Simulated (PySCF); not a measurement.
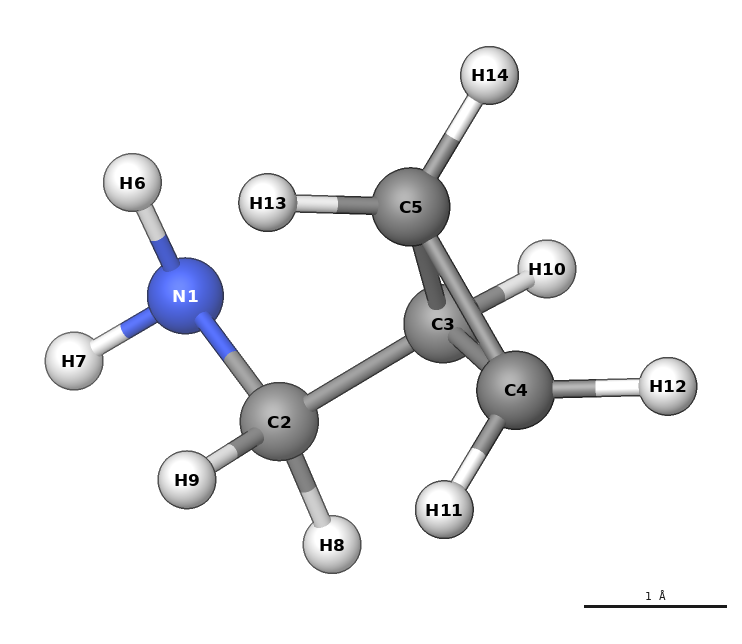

Numbered structure. The geometry was computed by an optimisation with PBE0-D3(BJ)/def2-SVP. No frequency run is at hand to confirm it as a minimum.

Estimate the angles N1–C2–H8, C2–N1–H7, C3–C2–H8, C3–C2–H9, C3–C4–C5, C3–C5–C4, C3–C5–H14, C4–C3–H10, C4–C5–H13, C4–C5–H14, C5–C4–H11, C5–C4–H12.

| angle | degrees |
| --- | --- |
| N1–C2–H8 | 108.3 |
| C2–N1–H7 | 110.9 |
| C3–C2–H8 | 109.1 |
| C3–C2–H9 | 108.0 |
| C3–C4–C5 | 60.2 |
| C3–C5–C4 | 59.8 |
| C3–C5–H14 | 118.7 |
| C4–C3–H10 | 117.0 |
| C4–C5–H13 | 117.5 |
| C4–C5–H14 | 118.6 |
| C5–C4–H11 | 117.7 |
| C5–C4–H12 | 118.5 |

The PBE0-D3(BJ)/def2-SVP geometry optimisation behind this (14 atoms in its input) needed 38 s of wall time on one thread of Arm Neoverse V1, with a peak memory of 0.46 GiB. The host was shared with other jobs.
